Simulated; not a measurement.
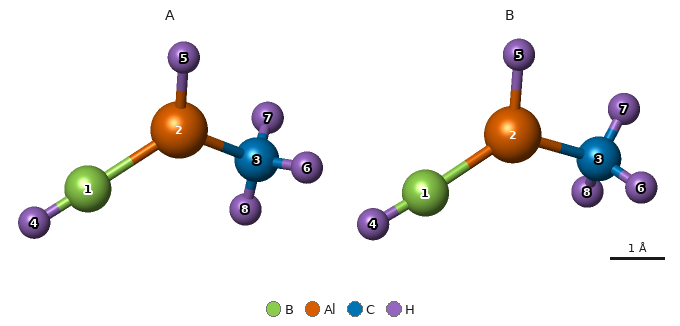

Two geometries of CH5AlB (multiplicity 2), drawn at one scale. One is the start of a relaxation, the other its converged end. Style: ball-and-stick. Shown at a tilt.

All numbers below come from UKS r2SCANh-D4/6-31G*. Settings: collinear spin; force threshold 0.015 eV/Å; at most 40 steps.

Question: Which of the two is the end point?

Answer: Structure A is the relaxed one. The run was meant to prepare an end point of a later path (torsion) calculation, from a guessed geometry; whether the relaxed structure still is that end point isn't judged here. After 16 accepted moves (21 points after the start) the energy has fallen by 10.9 kJ/mol. The largest force component goes from 0.74 to 0.00045 eV/Å. The line search rejected the trial steps at points 6, 8, 9, 15, 17 of the run, counted from 0. The forces were under the threshold at step 14 (counted from 0), but the run went on from there. The largest move after the best rigid fit is that of H7, 0.53 Å. By element the largest moves are H 0.53 Å, B 0.18 Å, Al 0.17 Å, C 0.05 Å. Near-neighbour distances that change, for instance: Al2–C3 1.999 → 1.966 Å, B1–H4 1.164 → 1.190 Å, Al2–H5 1.573 → 1.598 Å, B1–Al2 2.019 → 2.041 Å. Bond angles that change, for instance: C3–Al2–H5 109.3° → 121.9°, B1–Al2–C3 131.3° → 122.4°, Al2–C3–H6 114.4° → 110.5°. Among other motions, groups turn about Al2–C3 by about 35°.

Run time: the r2SCANh-D4/6-31G* relaxation behind this (8 atoms in its input) took 1.8 min on one thread of Arm Neoverse V2, with a peak memory of 0.19 GiB. Command: `dft run input.yaml --threads 1 --pin off --max-ram 2048MiB --backend cpu --events-out ev --progress --plain --runs-dir out`. The host was shared with other jobs. The program was a development build.
